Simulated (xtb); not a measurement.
## Geometry relaxation of C3H10PSi2 (part 1 of 5)

The run: geometry relaxation of C3H10PSi2, multiplicity 2. Method and program: GFN2-xTB (xtb 6.7.1).

The geometry comes from this level: GFN2-xTB.

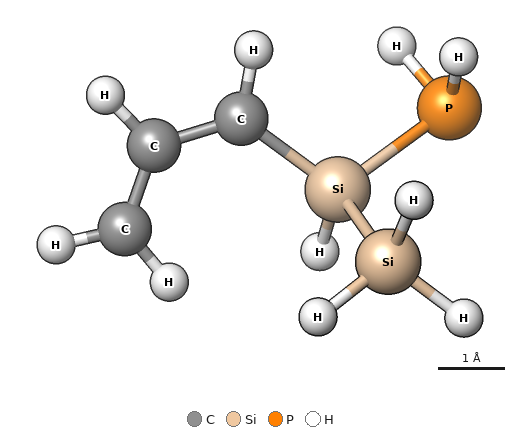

Figure 1. The input geometry (ball-and-stick view, seen at a tilt). Bond lengths as drawn: C–C 1.36 to 1.40 Å, C–H 1.08 to 1.09 Å, C–Si 1.86 Å, H–P 1.38 Å, H–Si 1.46 to 1.48 Å, P–Si 2.26 Å and Si–Si 2.34 Å.

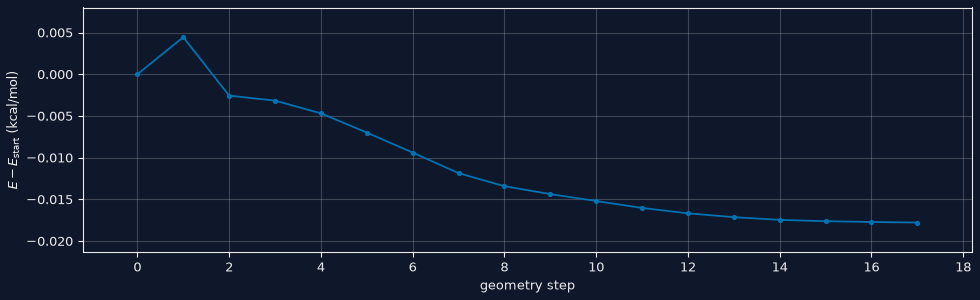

Figure 2. Progress of the relaxation, step by step (steps are counted from 0).

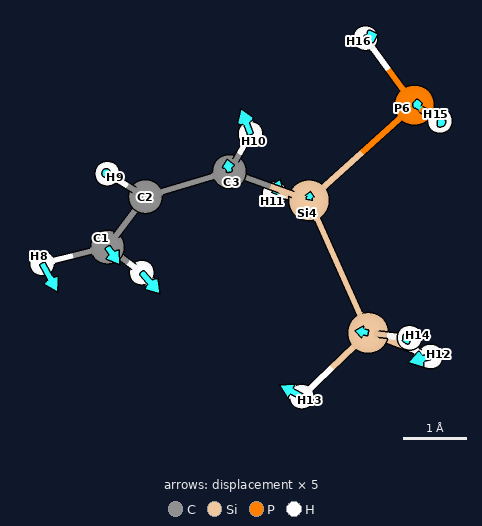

Figure 3. The starting structure with the displacements as teal arrows, magnified 5 times (ball-and-stick view, seen at a tilt). The two geometries are laid on each other by the best rigid fit. Over 17 geometry steps the energy falls by 0.02 kcal/mol. H8 moves most after the best rigid fit: 0.11 Å. By element the largest moves are H 0.11 Å, C 0.08 Å, Si 0.05 Å, P 0.04 Å. (Atoms are counted from 1 in the order of the input.)

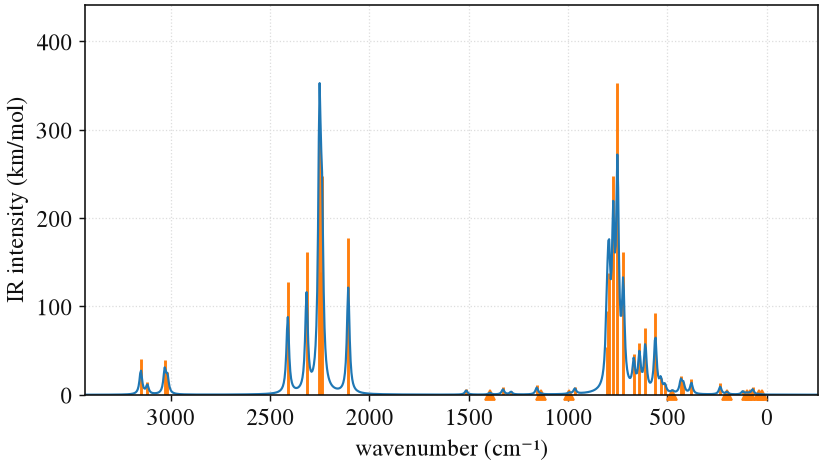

Figure 4. Harmonic infrared spectrum, unscaled: sticks (degenerate modes added up, dark ones marked on the axis) with a Lorentzian envelope of 16 cm⁻¹ full width, scaled to the tallest stick. 42 modes from 25 to 3151 cm⁻¹, none imaginary. The strongest line is at 752 cm⁻¹ (353 km/mol).

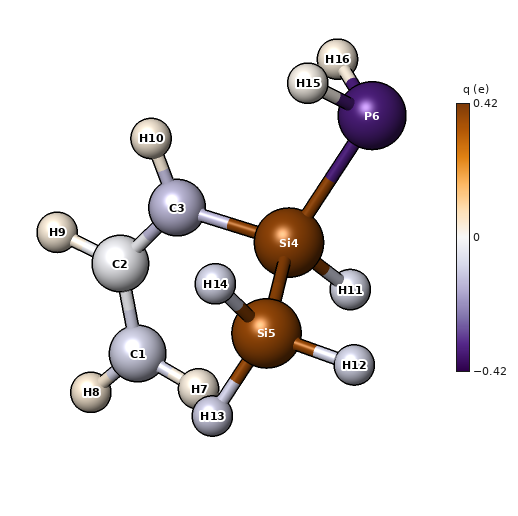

Figure 5. Mulliken charges, as the colour of each atom (ball-and-stick view, seen at a tilt; atoms are numbered from 1 in the order of the input). By element: C −0.14 to −0.02, Si +0.38 to +0.40, P −0.36 and H −0.11 to +0.05 e.

The input that produced these results follows, with the program's output.

Input (geom.xyz):
```
16

C     -0.29589000     1.30177000     2.28100000
C     -0.33477000     1.86155000     1.04404000
C     -0.40487000     1.16295000    -0.16173000
Si    -0.47152000    -0.68294000    -0.36944000
Si     1.65721000    -1.66013000    -0.26437000
P     -1.37533000    -1.20892000    -2.37198000
H     -0.30598000     0.23453000     2.41068000
H     -0.25036000     1.90663000     3.16859000
H     -0.30804000     2.94496000     0.98475000
H     -0.37053000     1.76496000    -1.06301000
H     -1.40662000    -1.30416000     0.58945000
H      1.61729000    -3.11527000    -0.41856000
H      2.26335000    -1.36612000     1.03547000
H      2.56143000    -1.14150000    -1.29491000
H     -0.38725000    -0.60069000    -3.12086000
H     -2.18813000    -0.09761000    -2.44913000
```

Launch command:
```bash
xtb geom.xyz --chrg 0 --uhf 1 --ohess vtight --gfn2 > out.txt 2> xtb.err
```

What the program printed:
```
* xtb version 6.7.1
   ID    Z sym.   atoms
    1    6 C      1-3
    2   14 Si     4, 5
    3   15 P      6
    4    1 H      7-16

           -------------------------------------------------
          |                Calculation Setup                |
           -------------------------------------------------

          program call               : xtb geom.xyz --chrg 0 --uhf 1 --ohess vtight --gfn2
          coordinate file            : geom.xyz
          omp threads                :                     1

           -------------------------------------------------
          |                 G F N 2 - x T B                 |
           -------------------------------------------------

      * Hamiltonian:
        H0-scaling (s, p, d)           1.850000    2.230000    2.230000
        zeta-weighting                 0.500000
      * Dispersion:
        s8                             2.700000
        a1                             0.520000
        a2                             5.000000
        s9                             5.000000
      * Repulsion:
        kExp                           1.500000    1.000000
        rExp                           1.000000
      * Coulomb:
        alpha                          2.000000
        third order                    shell-resolved
        anisotropic                    true
        a3                             3.000000
        a5                             4.000000
        cn-shift                       1.200000
        cn-exp                         4.000000
        max-rad                        5.000000

          ...................................................
          :                      SETUP                      :
          :.................................................:
          :  # basis functions                  52          :
          :  # atomic orbitals                  49          :
          :  # shells                           25          :
          :  # electrons                        35          :
          :  max. iterations                   250          :
          :  Hamiltonian                  GFN2-xTB          :
          :  restarted?                      false          :
          :  GBSA solvation                  false          :
          :  PC potential                    false          :
          :  electronic temp.          300.0000000     K    :
          :  accuracy                    1.0000000          :
          :  -> integral cutoff          0.2500000E+02      :
          :  -> integral neglect         0.1000000E-07      :
          :  -> SCF convergence          0.1000000E-05 Eh   :
          :  -> wf. convergence          0.1000000E-03 e    :
          :  Broyden damping             0.4000000          :
          :  net charge                          0          :
          :  unpaired electrons                  1          :
          ...................................................

 iter      E             dE          RMSdq      gap      omega  full diag
   1    -17.4935585 -0.174936E+02  0.674E+00    2.24       0.0  T
   2    -17.6104856 -0.116927E+00  0.329E+00    2.88       1.0  T
   3    -17.6079119  0.257366E-02  0.195E+00    3.48       1.0  T
   4    -17.6109924 -0.308054E-02  0.126E+00    2.90       1.0  T
   5    -17.6192474 -0.825499E-02  0.621E-01    3.19       1.0  T
   6    -17.6181573  0.109014E-02  0.501E-01    3.28       1.0  T
   7    -17.6195470 -0.138973E-02  0.202E-01    3.24       1.0  T
   8    -17.6195592 -0.121455E-04  0.130E-01    3.21       1.0  T
   9    -17.6195704 -0.112419E-04  0.671E-02    3.22       1.0  T
  10    -17.6195862 -0.157621E-04  0.230E-02    3.22       1.1  T
  11    -17.6195860  0.149817E-06  0.109E-02    3.22       2.3  T
  12    -17.6195866 -0.543135E-06  0.527E-03    3.22       4.7  T
  13    -17.6195867 -0.947830E-07  0.172E-03    3.22      14.5  T
  14    -17.6195867 -0.434454E-08  0.107E-03    3.22      23.3  T
  15    -17.6195867 -0.211366E-08  0.355E-04    3.22      70.5  T
  16    -17.6195867 -0.151513E-09  0.203E-04    3.22     123.3  T

   *** convergence criteria satisfied after 16 iterations ***

         #    Occupation            Energy/Eh            Energy/eV
      -------------------------------------------------------------
         1        2.0000           -0.7709423             -20.9784
       ...           ...                  ...                  ...
        12        2.0000           -0.4394940             -11.9592
        13        2.0000           -0.4391095             -11.9488
        14        2.0000           -0.4309121             -11.7257
        15        2.0000           -0.4173272             -11.3561
        16        2.0000           -0.3847661             -10.4700
        17        2.0000           -0.3693829             -10.0514
        18        1.0000           -0.3338546              -9.0846 (HOMO)
        19                         -0.2155432              -5.8652 (LUMO)
        20                         -0.2107496              -5.7348
        21                         -0.2078569              -5.6561
        22                         -0.1925498              -5.2395
        23                         -0.1889456              -5.1415
       ...                                ...                  ...
        49                          1.0600029              28.8441
      -------------------------------------------------------------
                  HL-Gap            0.1183114 Eh            3.2194 eV
             Fermi-level           -0.3131588 Eh           -8.5215 eV

 SCC (total)                   0 d,  0 h,  0 min,  0.010 sec
 SCC setup                      ...        0 min,  0.000 sec (  0.807%)
 Dispersion                     ...        0 min,  0.000 sec (  0.718%)
 classical contributions        ...        0 min,  0.000 sec (  0.230%)
 integral evaluation            ...        0 min,  0.001 sec ( 12.433%)
 iterations                     ...        0 min,  0.006 sec ( 58.622%)
 molecular gradient             ...        0 min,  0.003 sec ( 25.879%)
 printout                       ...        0 min,  0.000 sec (  1.100%)

         :::::::::::::::::::::::::::::::::::::::::::::::::::::
         ::                     SUMMARY                     ::
         :::::::::::::::::::::::::::::::::::::::::::::::::::::
         :: total energy             -17.389082894148 Eh    ::
         :: gradient norm              0.000738904818 Eh/a0 ::
         :: HOMO-LUMO gap              3.219417269526 eV    ::
         ::.................................................::
         :: SCC energy               -17.619523388233 Eh    ::
         :: -> isotropic ES            0.024793539390 Eh    ::
         :: -> anisotropic ES         -0.001244655486 Eh    ::
         :: -> anisotropic XC          0.009922714535 Eh    ::
         :: -> dispersion             -0.012951211860 Eh    ::
         :: repulsion energy           0.230440494085 Eh    ::
         :: add. restraining           0.000000000000 Eh    ::
         :: total charge               0.000000000000 e     ::
         :::::::::::::::::::::::::::::::::::::::::::::::::::::

      -----------------------------------------------------------
     |                   =====================                   |
     |                        A N C O P T                        |
     |                   =====================                   |
     |               Approximate Normal Coordinate               |
     |                Rational Function Optimizer                |
      -----------------------------------------------------------
      -----------------------------------------------------------
     |                   =====================                   |
     |                        A N C O P T                        |
     |                   =====================                   |
     |               Approximate Normal Coordinate               |
     |                Rational Function Optimizer                |
      -----------------------------------------------------------

          ...................................................
          :                      SETUP                      :
          :.................................................:
          :   optimization level         verytight          :
          :   max. optcycles                   320          :
          :   ANC micro-cycles                  20          :
          :   degrees of freedom                42          :
          :.................................................:
          :   RF solver                   davidson          :
          :   write xtbopt.log                true          :
          :   linear?                        false          :
          :   energy convergence         0.1000000E-06 Eh   :
          :   grad. convergence          0.2000000E-03 Eh/α :
          :   maxmium RF displ.          1.0000000          :
          :   Hlow (freq-cutoff)         0.1000000E-01      :
          :   Hmax (freq-cutoff)         5.0000000          :
          :   S6 in model hess.         20.0000000          :
          ...................................................

generating ANC from exact Hessian ...
Using Lindh-Hessian (1995)
 Shifting diagonal of input Hessian by    1.0300850258574636E-002
 Lowest  eigenvalues of input Hessian
    0.010000    0.010072    0.000000    0.000000    0.000000    0.000000
    0.000000    0.000000    0.010583    0.010606    0.011047    0.011258
    0.012444    0.012687    0.013167    0.013719    0.014381    0.015807
 Highest eigenvalues
    0.707617    0.863439    1.115779    1.257046    1.614462    1.920170

........................................................................
.............................. CYCLE    1 ..............................
........................................................................

 iter      E             dE          RMSdq      gap      omega  full diag
   1    -17.6195867 -0.176196E+02  0.758E-05    3.22       0.0  T
   2    -17.6195867 -0.123421E-10  0.604E-05    3.22     413.8  T
   3    -17.6195867 -0.151168E-10  0.346E-05    3.22     723.6  T
     SCC iter.                  ...        0 min,  0.002 sec
     gradient                   ...        0 min,  0.003 sec
 * total energy  :   -17.3890829 Eh     change       -0.4478196E-10 Eh
   gradient norm :     0.0007339 Eh/α   predicted     0.0000000E+00 (-100.00%)
   displ. norm   :     0.0356915 α      lambda       -0.9709629E-05
   maximum displ.:     0.0193009 α      in ANC's #10, #9, #8, ...

........................................................................
.............................. CYCLE    2 ..............................
........................................................................

 iter      E             dE          RMSdq      gap      omega  full diag
   1    -17.6198055 -0.176198E+02  0.694E-02    3.21       0.0  T
   2    -17.6198062 -0.692077E-06  0.435E-02    3.21       1.0  T
   3    -17.6198042  0.193383E-05  0.175E-02    3.21       1.4  T
   4    -17.6198064 -0.211896E-05  0.830E-03    3.21       3.0  T
   5    -17.6198066 -0.207767E-06  0.443E-03    3.21       5.6  T
   6    -17.6198066 -0.750389E-08  0.272E-03    3.21       9.2  T
   7    -17.6198066 -0.346697E-07  0.131E-03    3.21      19.1  T
   8    -17.6198066 -0.334286E-08  0.101E-03    3.21      24.8  T
   9    -17.6198066 -0.217122E-08  0.458E-04    3.21      54.6  T
  10    -17.6198066 -0.246185E-09  0.191E-04    3.21     130.8  T
     SCC iter.                  ...        0 min,  0.004 sec
     gradient                   ...        0 min,  0.003 sec
 * total energy  :   -17.3890758 Eh     change        0.7081727E-05 Eh
   gradient norm :     0.0013475 Eh/α   predicted    -0.4856339E-05 (-168.58%)
   displ. norm   :     0.0235558 α      lambda       -0.1430999E-04
   maximum displ.:     0.0124214 α      in ANC's #10, #9, #13, ...

........................................................................
.............................. CYCLE    3 ..............................
........................................................................
```

Cost: the xtb run behind this (16 atoms in its input) took 0.79 s (wall time) on one thread of AMD EPYC 9R45 (Zen 5). The host was shared with other jobs, which can slow a run.
